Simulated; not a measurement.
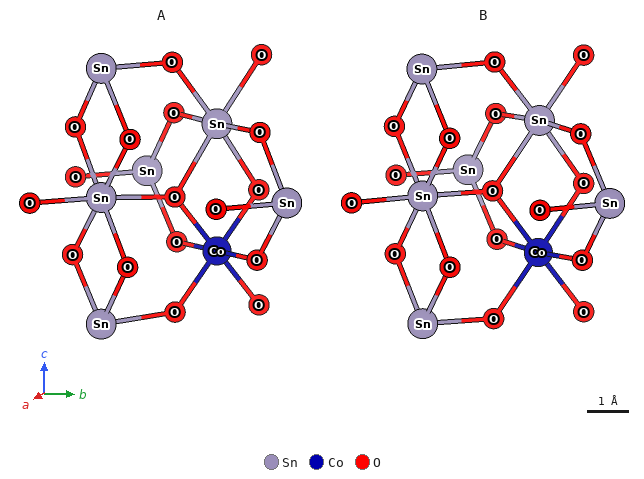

Two geometries of a defect cell of composition Sn23CoO48 (cell charge +1), drawn at one scale. One is the start of a relaxation, the other its converged end. Style: ball-and-stick. Shown: the atoms within 4.2 Å of the atom that moves most (axes of the cell of the calculation (origin shifted)), slightly off an axis.

These are results of an electronic-structure code, DFT, PBEsol, PAW, plane waves, not measurements. Set-up: plane-wave cutoff 420 eV; k-point mesh 1 × 1 × 1; mesh shifted by (0.25, 0.25, 0.25); collinear spin; atoms relaxed in a fixed cell; force threshold 0.03 eV/Å; at most 80 steps.

> Which geometry has the lower energy?

Structure A is the relaxed one. An O atom moves most: 0.20 Å along [−1 1 −2]. Largest moves by element: O 0.20 Å, Sn 0.09 Å, Co 0.05 Å. The cell doesn't change. Some distances before and after: Co–O 2.115 → 1.887 Å, Co–O 2.085 → 1.887 Å, Co–O 2.087 → 1.913 Å, Co–O 2.048 → 1.887 Å. Among the angles between lasting bonds that change: Sn–O–Sn 128.2° → 121.1°, O–Sn–O 76.3° → 69.9°, O–Sn–O 101.1° → 106.7°. Over 5 geometry steps the energy falls by 1.890 eV per cell of the calculation. The largest force component goes from 1.9 to 0.027 eV/Å. Cost: 20 s on 1 × NVIDIA GB300 Max-Q with 8 threads of Arm Neoverse-V2, peak memory 2.2 GiB.

Limits of the set-up: the cell is charged, on a uniform background, and energies carry no finite-size correction.
